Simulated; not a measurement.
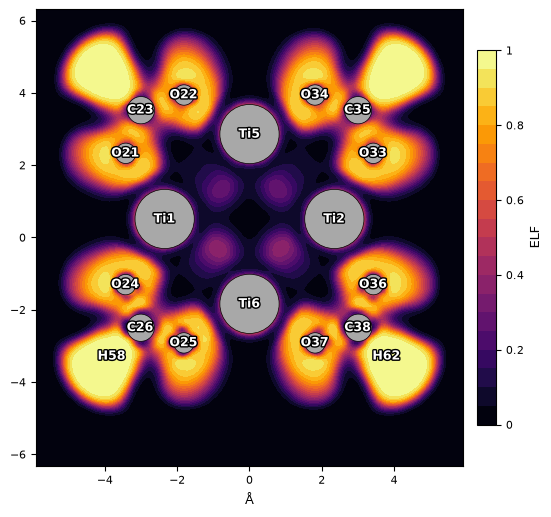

Figure. C₁₂H₁₆O₃₂Ti₆ (Ti6O4(OH)4(O2CH)12). Electron localisation function on the plane of atoms O25, Ti6 and O37. Grey discs cover the atomic cores.

Geometry: PBE-D4/def2-SVP.

Level of theory: RKS PBE0-D4/def2-SVP.

Input file:

```
crystal:
  periodic: [false, false, false]
  atoms:
    - {symbol: Ti, position_ang: [2.347753, 0.001321, 0.001546]}
    - {symbol: Ti, position_ang: [-2.347774, -0.001635, -0.001455]}
    - {symbol: Ti, position_ang: [-0.001438, 2.347657, 0.000316]}
    - {symbol: Ti, position_ang: [0.001599, -2.347700, 0.000025]}
    - {symbol: Ti, position_ang: [-0.001535, 0.000044, 2.347633]}
    - {symbol: Ti, position_ang: [0.001365, 0.000339, -2.347396]}
    - {symbol: O, position_ang: [1.320971, 1.323340, 1.323541]}
    - {symbol: O, position_ang: [0.991174, 0.991979, -0.990461]}
    - {symbol: O, position_ang: [0.991426, -0.990584, 0.991880]}
    - {symbol: O, position_ang: [1.324110, -1.321658, -1.321680]}
    - {symbol: O, position_ang: [-0.992395, 0.990511, 0.990876]}
    - {symbol: O, position_ang: [-1.322599, 1.321959, -1.323036]}
    - {symbol: O, position_ang: [-1.322443, -1.323570, 1.321738]}
    - {symbol: O, position_ang: [-0.989990, -0.991662, -0.991681]}
    - {symbol: O, position_ang: [3.427255, 1.815742, -0.052795]}
    - {symbol: O, position_ang: [1.813953, 3.428547, -0.054837]}
    - {symbol: C, position_ang: [3.007085, 3.008814, -0.114640]}
    - {symbol: O, position_ang: [3.429687, -1.811756, 0.056439]}
    - {symbol: O, position_ang: [1.818168, -3.426330, 0.056951]}
    - {symbol: C, position_ang: [3.010810, -3.005359, 0.117365]}
    - {symbol: O, position_ang: [3.426525, -0.053663, 1.817801]}
    - {symbol: O, position_ang: [1.812169, -0.053570, 3.429545]}
    - {symbol: C, position_ang: [3.005688, -0.113807, 3.010575]}
    - {symbol: O, position_ang: [3.428410, 0.057819, -1.814259]}
    - {symbol: O, position_ang: [1.815397, 0.055713, -3.427339]}
    - {symbol: C, position_ang: [3.008589, 0.117354, -3.007316]}
    - {symbol: O, position_ang: [-3.429472, 1.811766, 0.053115]}
    - {symbol: O, position_ang: [-1.817955, 3.426352, 0.055777]}
    - {symbol: C, position_ang: [-3.010631, 3.005281, 0.115061]}
    - {symbol: O, position_ang: [-3.426901, -1.816267, -0.057791]}
    - {symbol: O, position_ang: [-1.813308, -3.428749, -0.057163]}
    - {symbol: C, position_ang: [-3.006423, -3.009235, -0.119160]}
    - {symbol: O, position_ang: [-3.428755, 0.052806, 1.813423]}
    - {symbol: O, position_ang: [-1.816534, 0.053208, 3.427315]}
    - {symbol: C, position_ang: [-3.009527, 0.112890, 3.006772]}
    - {symbol: O, position_ang: [-3.426402, -0.057265, -1.818032]}
    - {symbol: O, position_ang: [-1.811726, -0.054937, -3.429431]}
    - {symbol: C, position_ang: [-3.005305, -0.116765, -3.010711]}
    - {symbol: O, position_ang: [-0.057413, 3.428342, 1.814512]}
    - {symbol: O, position_ang: [-0.059117, 1.815432, 3.427700]}
    - {symbol: C, position_ang: [-0.119237, 3.008504, 3.007666]}
    - {symbol: O, position_ang: [0.053091, 3.428883, -1.813157]}
    - {symbol: O, position_ang: [0.057000, 1.816672, -3.427009]}
    - {symbol: C, position_ang: [0.115595, 3.009555, -3.006524]}
    - {symbol: O, position_ang: [0.055861, -3.428151, 1.814266]}
    - {symbol: O, position_ang: [0.054555, -1.815597, 3.427825]}
    - {symbol: C, position_ang: [0.115350, -3.008544, 3.007650]}
    - {symbol: O, position_ang: [-0.050977, -3.428180, -1.813909]}
    - {symbol: O, position_ang: [-0.053096, -1.815687, -3.427522]}
    - {symbol: C, position_ang: [-0.112036, -3.008637, -3.007276]}
    - {symbol: H, position_ang: [1.882039, 1.885600, 1.885878]}
    - {symbol: H, position_ang: [1.886369, -1.883352, -1.883389]}
    - {symbol: H, position_ang: [-1.884488, 1.883539, -1.885223]}
    - {symbol: H, position_ang: [-1.883920, -1.886239, 1.883254]}
    - {symbol: H, position_ang: [3.796180, 3.797709, -0.218520]}
    - {symbol: H, position_ang: [3.800717, -3.793507, 0.220841]}
    - {symbol: H, position_ang: [3.794111, -0.216284, 3.800350]}
    - {symbol: H, position_ang: [3.797362, 0.220640, -3.796607]}
    - {symbol: H, position_ang: [-3.800604, 3.793366, 0.218584]}
    - {symbol: H, position_ang: [-3.795093, -3.798289, -0.224878]}
    - {symbol: H, position_ang: [-3.799064, 0.214819, 3.795500]}
    - {symbol: H, position_ang: [-3.793334, -0.220236, -3.800714]}
    - {symbol: H, position_ang: [-0.223285, 3.797649, 3.796493]}
    - {symbol: H, position_ang: [0.218831, 3.799273, -3.794887]}
    - {symbol: H, position_ang: [0.217738, -3.797947, 3.796457]}
    - {symbol: H, position_ang: [-0.214143, -3.798282, -3.795862]}
basis:
  gaussian: {orbitals: def2-SVP, fitting: {mean_field: def2-universal-jkfit}, initial_orbitals: start.molden}
hamiltonian: {xc: pbe0, dispersion: d4}
scf: {omitted_lower_state_checks: [starts]}
output: {orbitals: {seedname: orbitals}}
```

Run with:

```sh
dft run in.yaml --threads 11 --pin off --events-out ev --progress --plain --max-ram 174080MiB --backend cuda --devices 0, --max-vram 75GiB
```

Q: What does the map show?

A: Atoms in the plane: Ti, O, C and H. C–O (1.27 Å): the ELF peaks at about 0.85 between the atoms, as expected for a polar covalent bond. Ti–O (2.11 Å): the ELF peaks at about 0.90 in the valence shell of O, 0.6 Å from its nucleus, and is about 0.15 at the midpoint. C–H (1.12 Å): the ELF climbs to about 1 towards the hydrogen, as it does in any bond to H: a covalent bond by its length.

Cost: the PBE0-D4/def2-SVP single point behind this (66 atoms in its input) needed 9.5 s of wall time on one NVIDIA H100 GPU, with 11 threads of AMD EPYC 7R13. The host was shared, so the time is rough. The program was a development build.
